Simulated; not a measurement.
**Nudged elastic band, with input and output: Ge$_{2}$H$_{6}$Cl$_{2}$O (part 2 of 2)**

Continued. System: Ge$_{2}$H$_{6}$Cl$_{2}$O. Method: RHF/def2-SVP. It belongs to a series of runs on one base structure; here: band between the two ends.

Geometry of the input (Å):
```
Ge 0.4334  -0.0506  0.0668
H  0.3525  -0.0813  1.5821
Ge 2.6336  0.0455  -1.0059
H  3.4251  -1.2080  -0.6224
H  2.4202  0.1023  -2.5183
H  3.3669  1.2990  -0.5203
Cl -0.7133  1.6682  -0.6242
Cl -0.5893  -1.8203  -0.6877
O  -2.7071  -0.1960  1.5657
H  -2.8632  0.5556  1.0129
H  -2.8012  -0.9440  0.9943
```

Log, continued
```
NEB iter  44: max|band force component| = 5.155e-2 eV/Å  barrier→ = 2.6908 eV  barrier← = 2.6216 eV  CI = image 3  Δτ_max = 0.0191 Å  (158 SCF iters)
NEB iter  45: max|band force component| = 5.115e-2 eV/Å  barrier→ = 2.6906 eV  barrier← = 2.6214 eV  CI = image 3  Δτ_max = 0.0131 Å  (151 SCF iters)
the calculation of the forces begins
reference -140065.27103851 eV, -5147.3037710145 hartree; 56, 56 occupied and 88, 88 virtual orbitals, 1487 factors
1493 factors; integrals over basis functions are off by at most 1.2e-3 eV
mean field -140062.66145635 eV, -5147.2078706391 hartree, gradient 3.3e-5 eV, S^2 0.000000; 1 other end points of the search recorded, 0 dependent functions left out
the calculation of the forces begins
reference -140062.66145635 eV, -5147.2078706391 hartree; 56, 56 occupied and 88, 88 virtual orbitals, 1493 factors
NEB iter  46: max|band force component| = 4.519e-2 eV/Å  barrier→ = 2.6907 eV  barrier← = 2.6215 eV  CI = image 3  Δτ_max = 0.0000 Å  (319 SCF iters)
```

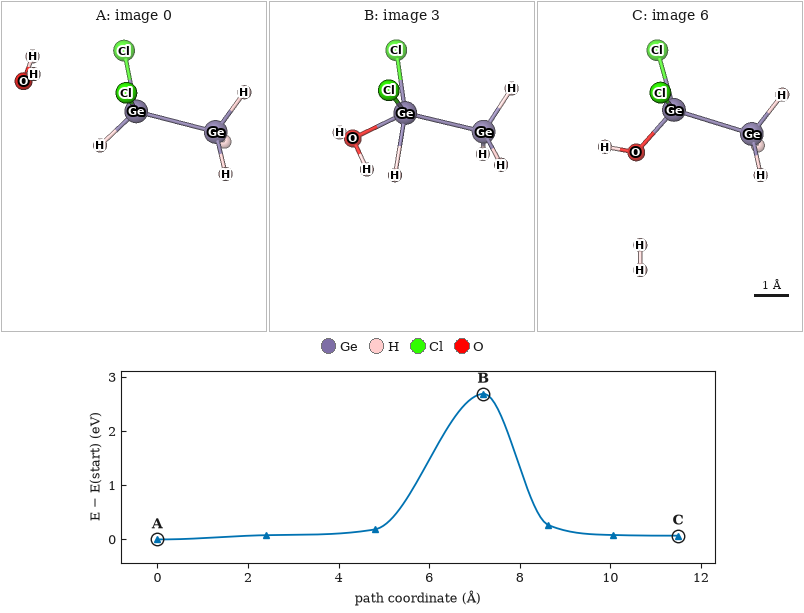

*Images of the last band (counted from 0; ball-and-stick, seen on its broad side) above the energy along the path; the line is a cubic interpolation that uses the forces.*

The highest image is number 3, 2.691 eV above the start and 2.621 eV above the end (the climbing image); the end lies 0.069 eV above the start. The path is 11.50 Å long. The band converged in 46 iterations.

```
Total energy: -140062.66145635 eV, -5147.2078706391 hartree
Atom 0 at    -0.326348     0.277216    -0.319386 Å, force     0.029207     0.032367    -0.010191 eV/Å
Atom 1 at     0.054342     0.753690     1.502314 Å, force     0.001202     0.001276    -0.010667 eV/Å
Atom 2 at     2.056697    -0.160794    -0.661899 Å, force     0.000165    -0.003480    -0.000725 eV/Å
Atom 3 at     2.342360    -1.525648    -0.025581 Å, force    -0.000886     0.002186    -0.001160 eV/Å
Atom 4 at     2.353204    -0.193879    -2.160587 Å, force     0.001069    -0.000066     0.001234 eV/Å
Atom 5 at     2.857194     0.933313     0.044797 Å, force    -0.001362    -0.000885     0.000468 eV/Å
Atom 6 at    -1.116218     2.222840    -0.785454 Å, force     0.000225     0.000726    -0.001474 eV/Å
Atom 7 at    -1.210018    -0.987180    -1.936260 Å, force    -0.001177    -0.004051    -0.004526 eV/Å
Atom 8 at    -1.456860    -0.548586     0.967119 Å, force     0.010702     0.001957     0.071589 eV/Å
Atom 9 at    -1.845783    -1.417851     0.956240 Å, force    -0.000111     0.004067     0.001418 eV/Å
Atom 10 at    -0.750967     0.017177     1.661597 Å, force    -0.039032    -0.034097    -0.045966 eV/Å
Dipole moment:     0.294757    -0.485645     0.462014 e Å
this run last wrote the band of iteration 46 to [file]
```

The last band as extended XYZ (Å, eV, eV/Å)
```
11
Properties=species:S:1:pos:R:3:forces:R:3 image=0 energy=-140065.35213
Ge    0.4334   -0.0506    0.0668   -0.0103   0.0000  -0.0033
H     0.3525   -0.0813    1.5821   -0.0011   0.0000   0.0019
Ge    2.6336    0.0455   -1.0059    0.0032   0.0002  -0.0012
H     3.4251   -1.2080   -0.6224    0.0006   0.0008   0.0013
H     2.4202    0.1023   -2.5183   -0.0018  -0.0012   0.0007
H     3.3669    1.2990   -0.5203   -0.0006   0.0007  -0.0005
Cl   -0.7133    1.6682   -0.6242    0.0046  -0.0030   0.0016
Cl   -0.5893   -1.8203   -0.6877    0.0030   0.0015  -0.0016
O    -2.7071   -0.1960    1.5657   -0.0030   0.0004  -0.0169
H    -2.8632    0.5556    1.0129    0.0035  -0.0123   0.0093
H    -2.8012   -0.9440    0.9943    0.0021   0.0129   0.0087
11
Properties=species:S:1:pos:R:3:forces:R:3 image=1 energy=-140065.27425
Ge    0.3407    0.4061   -0.2502    0.0055  -0.0002   0.0008
H     0.0323    0.4595    1.2357    0.0021  -0.0025   0.0027
Ge    2.6423   -0.0350   -0.9585    0.0024   0.0009  -0.0025
H     3.0650   -1.4011   -0.4096    0.0053   0.0010  -0.0023
H     2.6831   -0.0361   -2.4862   -0.0003   0.0014  -0.0012
H     3.5529    1.0600   -0.3961    0.0018   0.0019  -0.0031
Cl   -0.3195    2.2761   -1.1230   -0.0013  -0.0026   0.0013
Cl   -0.9167   -1.1627   -1.1057    0.0013  -0.0040   0.0041
O    -2.7443   -0.3817    1.7327   -0.0036   0.0010  -0.0041
H    -2.8462   -0.6275    0.8248   -0.0026   0.0033   0.0112
H    -2.5319   -1.1874    2.1789   -0.0107  -0.0003  -0.0069
11
Properties=species:S:1:pos:R:3:forces:R:3 image=2 energy=-140065.16837
Ge   -0.0004    0.7020   -0.5421    0.0465   0.0632  -0.0193
H    -0.5033    0.9492    0.8674   -0.0605   0.0155  -0.0580
Ge    2.3064   -0.0815   -0.7291    0.0263   0.0173  -0.0173
H     2.3828   -1.4221    0.0125    0.0066   0.0170  -0.0117
H     2.6610   -0.2672   -2.2023    0.0241   0.0064  -0.0143
H     3.2340    0.9339   -0.0575    0.0361   0.0048  -0.0199
Cl   -0.3642    2.5242   -1.6464    0.0703   0.0256  -0.0706
Cl   -1.2298   -0.8457   -1.4719   -0.0187   0.0087   0.0446
O    -2.1047   -0.8180    1.8354   -0.0674  -0.0424   0.0869
H    -2.1883   -1.2973    1.0240   -0.0239   0.0080   0.0239
H    -1.2359   -1.0073    2.1528   -0.0396  -0.1241   0.0556
11
Properties=species:S:1:pos:R:3:forces:R:3 image=3 energy=-140062.66146
Ge   -0.3263    0.2772   -0.3194    0.0292   0.0324  -0.0102
H     0.0543    0.7537    1.5023    0.0012   0.0013  -0.0107
Ge    2.0567   -0.1608   -0.6619    0.0002  -0.0035  -0.0007
H     2.3424   -1.5256   -0.0256   -0.0009   0.0022  -0.0012
H     2.3532   -0.1939   -2.1606    0.0011  -0.0001   0.0012
H     2.8572    0.9333    0.0448   -0.0014  -0.0009   0.0005
Cl   -1.1162    2.2228   -0.7855    0.0002   0.0007  -0.0015
Cl   -1.2100   -0.9872   -1.9363   -0.0012  -0.0041  -0.0045
O    -1.4569   -0.5486    0.9671    0.0107   0.0020   0.0716
H    -1.8458   -1.4179    0.9562   -0.0001   0.0041   0.0014
H    -0.7510    0.0172    1.6616   -0.0390  -0.0341  -0.0460
11
Properties=species:S:1:pos:R:3:forces:R:3 image=4 energy=-140065.08454
Ge   -0.4766    0.0015   -0.6266   -0.0442  -0.0872  -0.0893
H     0.1999    0.9252    2.1709    0.0547   0.0742   0.1903
Ge    1.9701   -0.1847   -0.6119   -0.0304  -0.0149   0.0004
H     2.3274   -1.5601   -0.0470   -0.0038  -0.0084  -0.0019
H     2.4089   -0.0749   -2.0730    0.0002   0.0062   0.0102
H     2.6085    0.9254    0.2220   -0.0731   0.0023   0.0171
Cl   -1.1388    2.0583   -0.7062   -0.0148  -0.0592   0.0016
Cl   -1.2435   -0.9555   -2.4140   -0.0260  -0.0197  -0.1191
O    -1.3090   -0.8198    0.6772    0.0527  -0.0673  -0.0679
H    -2.0813   -1.3237    0.4677   -0.0624   0.0400  -0.1052
H    -0.3080    0.3787    2.1838    0.1471   0.1340   0.1637
11
Properties=species:S:1:pos:R:3:forces:R:3 image=5 energy=-140065.27104
Ge   -0.4474   -0.1268   -0.9391    0.0001  -0.0019  -0.0060
H     0.1143    0.9555    3.0659   -0.0007   0.0004   0.0166
Ge    1.9773   -0.2228   -0.6680   -0.0004   0.0001  -0.0025
H     2.3531   -1.6496   -0.2691    0.0007  -0.0014  -0.0056
H     2.6040    0.1470   -2.0121    0.0021   0.0042  -0.0006
H     2.3858    0.7754    0.4140   -0.0038  -0.0025   0.0012
Cl   -1.1697    1.8949   -1.2134   -0.0013  -0.0035  -0.0082
Cl   -1.1180   -1.2291   -2.6779    0.0006  -0.0051  -0.0030
O    -1.2606   -0.7996    0.4516    0.0050  -0.0007  -0.0005
H    -2.2062   -0.8459    0.4399   -0.0047   0.0088   0.0001
H    -0.2751    0.4712    2.6512    0.0025   0.0016   0.0085
11
Properties=species:S:1:pos:R:3:forces:R:3 image=6 energy=-140065.28295
Ge   -0.3632   -0.0835   -1.0683   -0.0225   0.0156  -0.0031
H    -0.4094    0.3804    3.7587   -0.0019  -0.0069  -0.0190
Ge    2.0642   -0.1093   -0.8145    0.0115  -0.0011  -0.0059
H     2.4811   -1.5094   -0.3630   -0.0013   0.0135  -0.0052
H     2.6716    0.2259   -2.1775   -0.0036  -0.0048   0.0173
H     2.4512    0.9420    0.2260   -0.0077  -0.0112  -0.0100
Cl   -1.0999    1.8527   -1.7015    0.0065  -0.0293   0.0044
Cl   -1.0470   -1.4918   -2.5646    0.0060   0.0140   0.0121
O    -1.1524   -0.4863    0.4362   -0.0010  -0.0010   0.0043
H    -2.0987   -0.5176    0.4576    0.0108   0.0055  -0.0140
H    -0.5398    0.1672    3.0538    0.0033   0.0056   0.0190
```

Summary

| quantity | value |
| --- | --- |
| outcome | converged |
| highest image above the start | 2.691 eV |
| highest image above the end | 2.622 eV |
| hardware | 4 threads of Arm Neoverse V1, 24 GiB of memory available, shared host |
| wall time | 8.7 min (CPU time 31 min) |
| peak memory | 0.49 GiB |

Notes

Whether the highest image is a saddle point, and of what order, was not checked.
